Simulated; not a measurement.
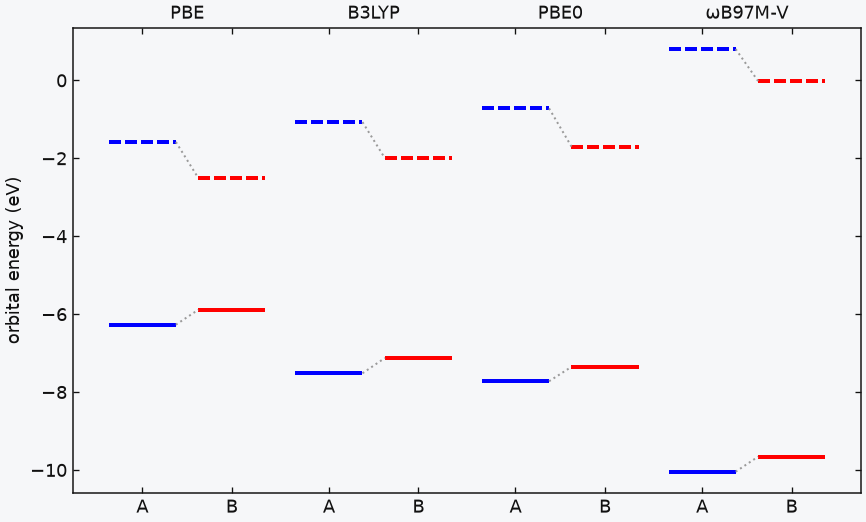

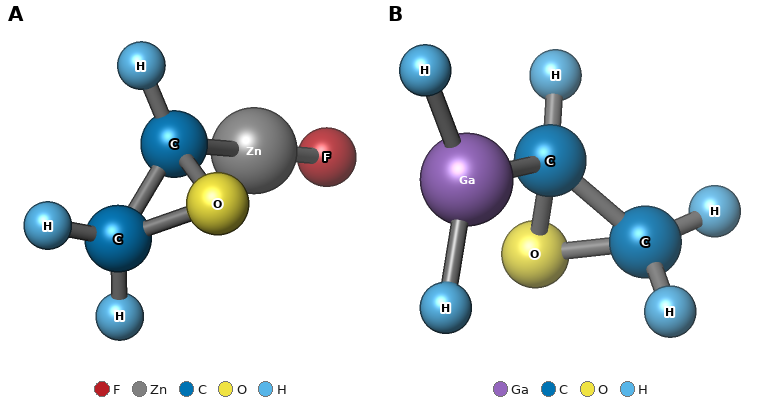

One change: A, C₂H₃FOZn (SMILES [F][Zn][C@H]1CO1), becomes B, C₂H₅GaO (SMILES [GaH2][C@H]1CO1). ZnF (bound through Zn) on C is replaced by GaH₂. HOMO (solid) and LUMO (dashed) computed in def2-TZVPP at PBE0-D4/def2-TZVP geometries, both minima by their frequencies, gas phase. Empty levels above zero depend strongly on the basis.

Question: What does the change do to HOMO and LUMO?

Answer: PBE: the HOMO rises by 0.38 eV, the LUMO falls by 0.92 eV, and the separation goes from 4.69 to 3.38 eV. B3LYP: the HOMO rises by 0.39 eV, the LUMO falls by 0.93 eV, and the separation goes from 6.45 to 5.13 eV. PBE0: the HOMO rises by 0.37 eV, the LUMO falls by 0.98 eV, and the separation goes from 7.00 to 5.65 eV. ωB97M-V: the HOMO rises by 0.39 eV, the LUMO falls by 0.82 eV, and the separation goes from 10.85 to 9.64 eV.

Question: Do the functionals agree on the effect?

Answer: They agree on the direction for both levels; the HOMO shift lies between 0.37 and 0.39 eV and the LUMO shift between −0.98 and −0.82 eV, while the separations themselves differ by up to 6.3 eV between functionals.

Note: one conformer of each flexible molecule.
